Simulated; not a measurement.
Cd2CuO3

The calculation's input:

```
crystal:
  lattice:
    - [-1.6011024932, 2.3791741498, 4.8466759772]
    - [1.6011024932, -2.3791741498, 4.8466759772]
    - [1.6011024932, 2.3791741498, -4.8466759772]
  atoms:
    - { symbol: Cd, position: [0.3326293784, 0.3326293784, 0.0] }
    - { symbol: Cd, position: [0.6673706216, 0.6673706216, 0.0] }
    - { symbol: Cu, position: [0.0, 0.0, 0.0], spin: 0.63 }
    - { symbol: O, position: [0.1469281524, 0.6469281524, 0.5], spin: 0.18 }
    - { symbol: O, position: [0.8530718476, 0.3530718476, 0.5], spin: 0.18 }
    - { symbol: O, position: [0.5, 0.0, 0.5], spin: 0.13 }
basis:
  ecutwfc: 420
kpoints:
  mp_grid: { grid: [12, 12, 12] }
  band_path:
    path:
      - [[0.0, 0.0, 0.0], [0.5, 0.5, -0.5], [0.27728289, 0.72271711, -0.27728289]]
      - [[-0.27728289, 0.27728289, 0.27728289], [0.0, 0.0, 0.0], [0.31024271, -0.31024271, 0.31024271]]
      - [[0.68975729, 0.31024271, -0.31024271], [0.5, 0.5, -0.5]]
      - [[0.0, 0.0, 0.0], [0.0, 0.5, 0.0], [0.25, 0.25, 0.25], [0.5, 0.0, 0.0], [0.0, 0.0, 0.0], [0.0, 0.0, 0.5], [0.25, 0.25, 0.25]]
    npoints: 14
hamiltonian:
  xc: pbe
scf:
  occupations: { method: gaussian, width: 0.1 }
  n_extra_bands: 15
output:
  forces: true
  stress: true
  eigenvalues: true
  populations: true
  dos: { projected: true, de: 0.02, nscf_kmesh: { grid: [15, 15, 15] } }
  bader: true
  write_density: true
  write_potential: true
  elf: true
  volumetric_format: npy
magnetization:
  spin_polarized: true
```

Launched as:

```sh
dft run input.yaml --threads 1 --pin off --max-ram 2560MiB --backend cpu --events-out ev --progress --plain --runs-dir out
```

Below, planes, directions and counts refer to the conventional cell (a = 3.20 Å, b = 4.76 Å, c = 9.69 Å, α = 90.00°, β = 90.00°, γ = 90.00°).

Space group Immm; a generated structure, not necessarily the stable one; spin-polarised.

Theory: DFT PBE, scalar-relativistic, plane waves, PAW.

The density is the valence pseudo-density of a PAW calculation; it isn't the true density close to the nuclei.

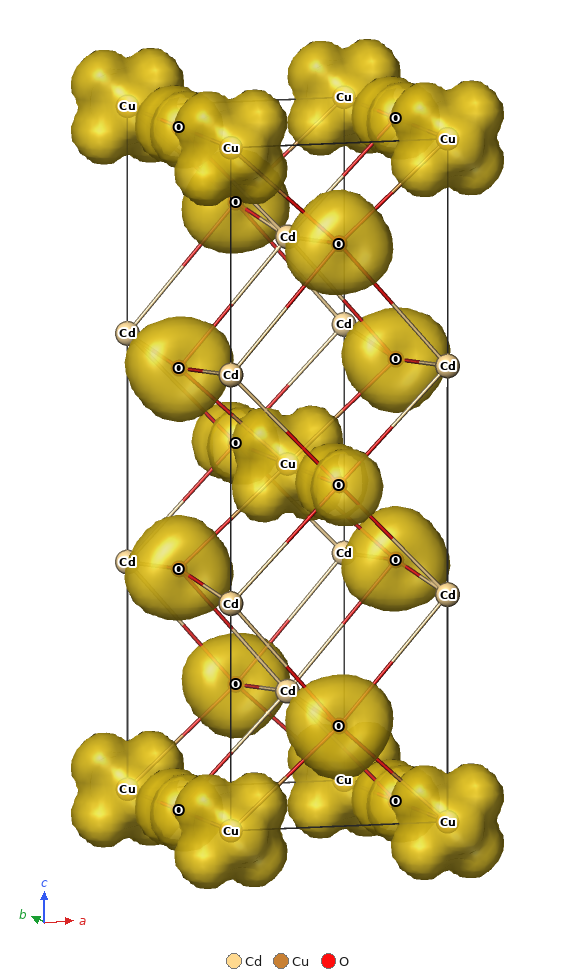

Figure 1. Isosurface of the spin density at +0.03 e/Å³ (yellow), seen slightly off an axis. Sticks mark near contacts.

**Describe the spin distribution.**

The spin density sits on Cu: +0.6 μB (×2) in one cell of 12 atoms, with smaller moments on O (up to +0.16 μB): parallel moments, as they must be, since the calculation's own cell holds one magnetic site. The cell of the calculation (6 atoms) carries 1.0 μB of net spin moment.

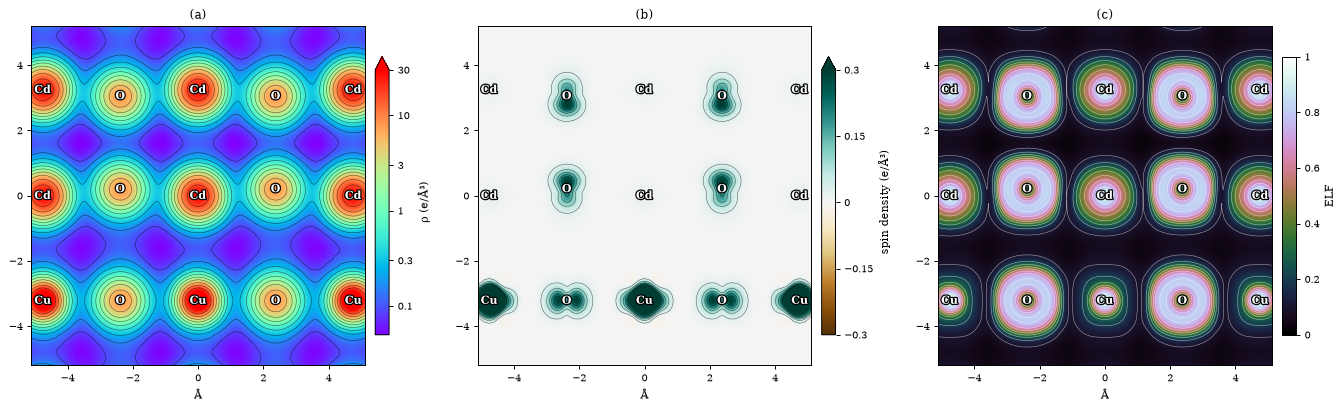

Figure 2. (a) valence electron density; (b) spin density (up minus down); (c) ELF on the (100) plane of the conventional cell.

**Interpret the plot.**

- Atoms in the plane: Cd, Cu and O.
- Cu–O (2.38 Å): the density is about 0.26 e/Å³ at the midpoint; the ELF is about 0.15 at the midpoint: no localised pair shows between them.
- Cd–O (2.39 Å): ρ at the midpoint is about 0.33 e/Å³; the ELF is about 0.10 at the midpoint; no localised pair shows between them.
- Between the atoms the lowest density in this plane is 0.05 e/Å³.
- The features right at Cd and Cu lie inside the PAW spheres, where the map follows smoothed inner orbitals and isn't to be read closely.

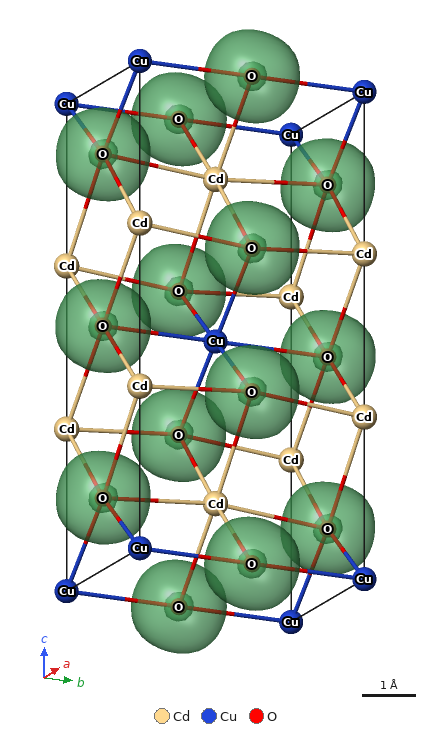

Figure 3. Isosurface of the electron localisation function at 0.6 (green), seen at an oblique angle. Core shells and regions of very low density are left out. Sticks mark near contacts.

**Identify the bonds, lone pairs and shells in this picture.**

The surface consists of six regions wrapped around O (the valence shell of each), counted in one cell of 12 atoms. Regions shared between cells count once. Profiles from the grid: Cu–O (2.14 Å): the ELF peaks at about 0.80 in the valence shell of O, 0.6 Å from its nucleus, and is about 0.15 at the midpoint: no localised pair shows between them. Cd–O (2.28 Å): the ELF peaks at about 0.80 in the valence shell of O, 0.6 Å from its nucleus, and drops to about 0.10 between the two atoms; no localised pair shows between them.

**Does the calculation give a band gap?**

It is metallic or semimetallic at this level of theory: no gap opens; semilocal functionals without U, or without the true magnetic order, often close the gap of such compounds.

**Which way does charge flow, and how much by Bader's partition?**

Electrons move from Cd and Cu towards O. Bader charges: Cd +1.17, Cu +1.03 and O −1.13 e.

Time and hardware: the PBE single point behind this (6 atoms in its input) took 4.8 min on one thread of Intel Xeon Platinum 8375C (Ice Lake), with a peak memory of 1.8 GiB. The host was shared with other jobs. The program was a development build.
